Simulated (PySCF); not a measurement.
# MgO (magnesium oxide): CCSDTQ/STO-3G

Aim: the energy change on altering one bond length of MgO (magnesium oxide) at CCSDTQ/STO-3G, from 2 runs. The job is set up through a Python script.

The calculation is run with PySCF 2.14.0.

21 further runs of the same task are left out: 7 that didn't finish, 14 set aside as unsound or not needed.

**1. The structure to begin with**

MgO has 2 atoms, charge 0, and is taken as a singlet. As SMILES, `[O]=[Mg]`. Geometry: a GFN2-xTB relaxation, a rough one for these elements and not checked as a minimum.

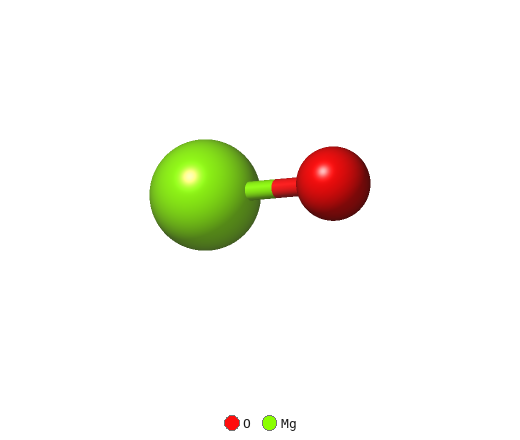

Viewed from a chosen angle; oxygen red, magnesium green.

**2. The energy at CCSDTQ/STO-3G**

Input file run.py:

```python
# magnesium oxide
from pyscf import gto, cc

mol = gto.M(
    atom='''
O      0.000000     0.000000     0.000000
Mg     0.000000     0.000000     1.641970
''',
    charge=0,
    max_memory=1860,
    basis='sto-3g',
    verbose=3,
)

mf = mol.RHF()
mf.conv_tol = 1e-10
mf.kernel()
if not mf.converged:
    mf = mf.newton().run(mf.mo_coeff, mf.mo_occ)

mycc = cc.CCSDTQ(mf, frozen=2)
mycc.kernel()
etot = mycc.e_tot
print('E = %.10f Eh' % etot)
```

Run with:

```console
$ OMP_NUM_THREADS=1 python run.py
```

The log of the run:

```text
converged SCF energy = -270.769324227381
_make_eris_incore_RCCSDTQ
RCCSDTQ converged
E(RCCSDTQ) = -270.9072839977363   E_corr = -0.1379597703557183
E_corr(same-spin) = -0.0231474140460361
E_corr(oppo-spin) = -0.114812356309682
E = -270.9072839977 Eh
```

It took 11 s on 1 thread of Arm Neoverse V2, shared host; peak memory 0.14 GiB.

**3. The distorted shape, same level**

Input file calc.py:

```python
from pyscf import gto, cc

mol = gto.Mole()
mol.atom = '''
O      0.000000     0.000000    -0.821030
Mg     0.000000     0.000000     1.641970
'''
mol.basis = 'sto-3g'
mol.max_memory = 1860
mol.verbose = 3
mol.build()

mf = mol.RHF()
mf.conv_tol = 1e-10
mf.kernel()
if not mf.converged:
    mf = mf.newton().run(mf.mo_coeff, mf.mo_occ)

mycc = cc.CCSDTQ(mf, frozen=2)
mycc.kernel()
e_tot = mycc.e_tot
print('Final energy', e_tot)
```

Run with:

```console
$ OMP_NUM_THREADS=1 python calc.py
```

The log of the run:

```text
converged SCF energy = -270.706706905509
_make_eris_incore_RCCSDTQ
RCCSDTQ converged
E(RCCSDTQ) = -270.7951201307769   E_corr = -0.08841322526764087
E_corr(same-spin) = -0.00770852129189666
E_corr(oppo-spin) = -0.0807047039757442
Final energy -270.7951201307769
```

It took 24 s on 1 thread of Arm Neoverse V2, shared host; peak memory 0.13 GiB.

**4. Summary of results**

Level: CCSDTQ/STO-3G, 2 core orbitals frozen.

```
                                                          quantity          value
                                         first shape: total energy  -270.90728 Eh
                 first shape: dipole moment (Hartree–Fock density)         5.22 D
                  first shape: HOMO energy (Hartree–Fock orbitals)       -3.12 eV
                  first shape: LUMO energy (Hartree–Fock orbitals)        8.16 eV
                first shape: HOMO–LUMO gap (Hartree–Fock orbitals)       11.28 eV
          first shape: correlation energy (2 core orbitals frozen)     -138.0 mEh
                                        first shape: T1 diagnostic          0.032
                                     distorted shape: total energy  -270.79512 Eh
             distorted shape: dipole moment (Hartree–Fock density)         3.11 D
              distorted shape: HOMO energy (Hartree–Fock orbitals)       -2.38 eV
              distorted shape: LUMO energy (Hartree–Fock orbitals)        7.84 eV
            distorted shape: HOMO–LUMO gap (Hartree–Fock orbitals)       10.21 eV
      distorted shape: correlation energy (2 core orbitals frozen)      -88.4 mEh
                                    distorted shape: T1 diagnostic          0.013
energy change with the O1–Mg2 bond stretched from 1.642 to 2.463 Å       3.052 eV
```

**Reading.** With the O1–Mg2 bond stretched from 1.642 to 2.463 Å the energy rises by 3.05 eV (70 kcal/mol). The first shape isn't relaxed at this level, so the change isn't measured from a minimum. The minimal basis adds a large error of its own.
